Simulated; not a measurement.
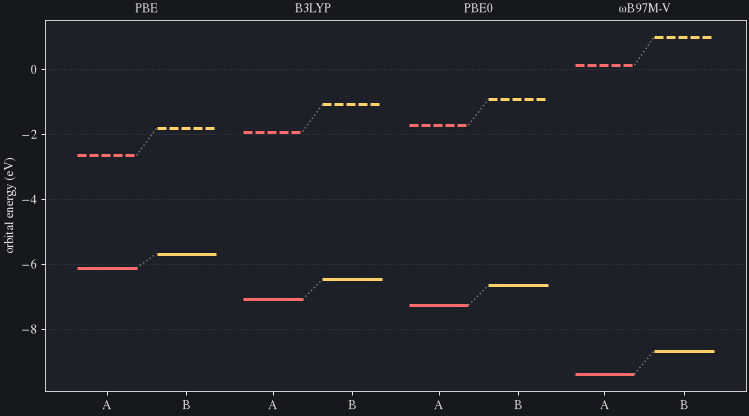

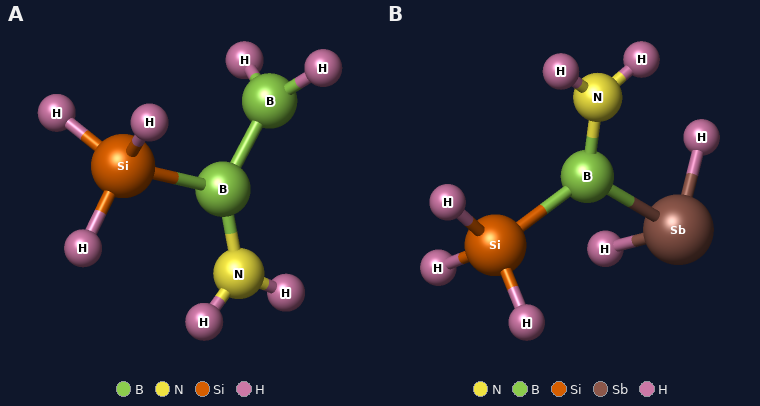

One change: A, B₂SiNH₇ (SMILES BB(N)[SiH3]), becomes B, BSiSbNH₇ (SMILES N[B]([SiH3])[SbH2]). BH₂ on B is replaced by SbH₂. HOMO (solid) and LUMO (dashed) computed in def2-TZVPP at PBE0-D4/def2-TZVP geometries, both minima by their frequencies, gas phase. Empty levels above zero depend strongly on the basis.

Question: What does the change do to HOMO and LUMO?

Answer: PBE: the HOMO rises by 0.44 eV, the LUMO rises by 0.84 eV, and the separation goes from 3.47 to 3.86 eV. B3LYP: the HOMO rises by 0.62 eV, the LUMO rises by 0.83 eV, and the separation goes from 5.17 to 5.39 eV. PBE0: the HOMO rises by 0.61 eV, the LUMO rises by 0.79 eV, and the separation goes from 5.55 to 5.73 eV. ωB97M-V: the HOMO rises by 0.73 eV, the LUMO rises by 0.88 eV, and the separation goes from 9.51 to 9.67 eV.

Question: Do the functionals agree on the effect?

Answer: They agree on the direction for both levels; the HOMO shift lies between 0.44 and 0.73 eV and the LUMO shift between 0.79 and 0.88 eV, while the separations themselves differ by up to 6.0 eV between functionals.

Caveats: core potentials past krypton; spin-orbit coupling is left out, and with Sb it can shift these values.
